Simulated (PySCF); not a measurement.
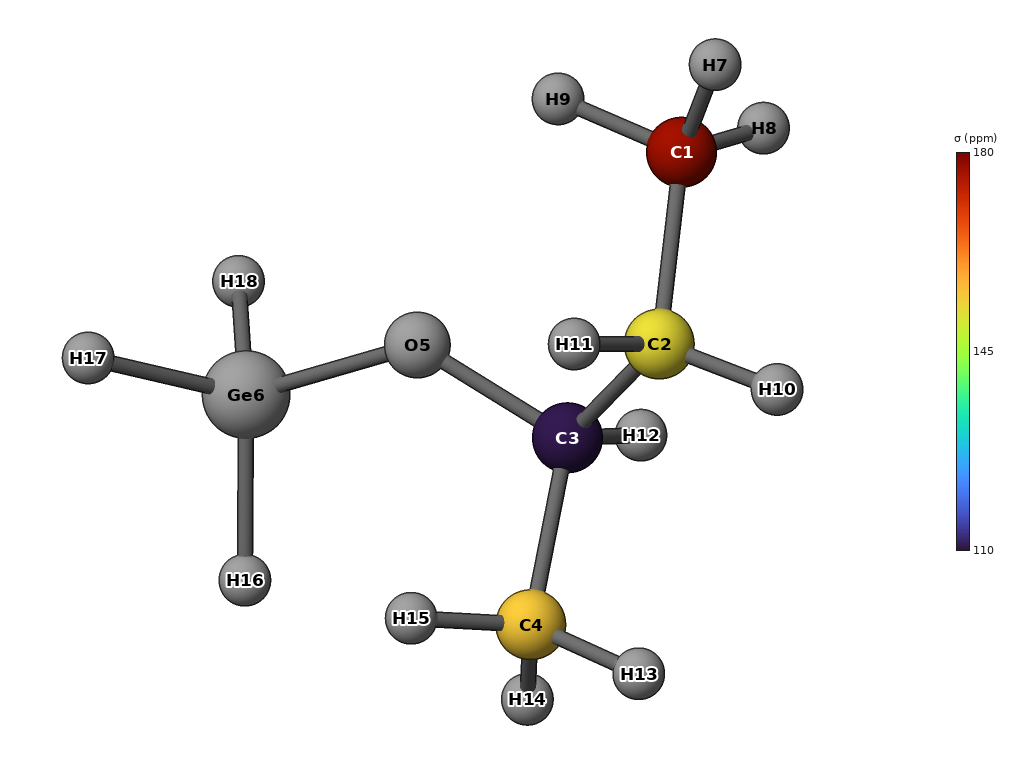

Atoms are coloured by their isotropic NMR shieldings (C only, the others grey). Geometry: a frame of a GFN2-xTB molecular-dynamics simulation, not a minimum. Properties computed with GIAO PBE0/pcSseg-1 NMR shielding, non-relativistic, gas phase (PySCF 2.14.0).

Question: Which C atom is the most shielded (lowest chemical shift)?

Answer: C1 (176.6 ppm).

Question: Which C atom is the least shielded (highest chemical shift)?

Answer: C3 (110.9 ppm).

Question: How wide is the range of C shifts?

Answer: 65.7 ppm.

List the isotropic NMR shieldings of the C atoms.

```
atom  σ (ppm)
  C1    176.6
  C2    152.6
  C3    110.9
  C4    154.9
```

Run time: the PBE0/pcSseg-1 NMR shielding run behind this (18 atoms in its input) needed 73 s (wall time) on one thread (processor not recorded).
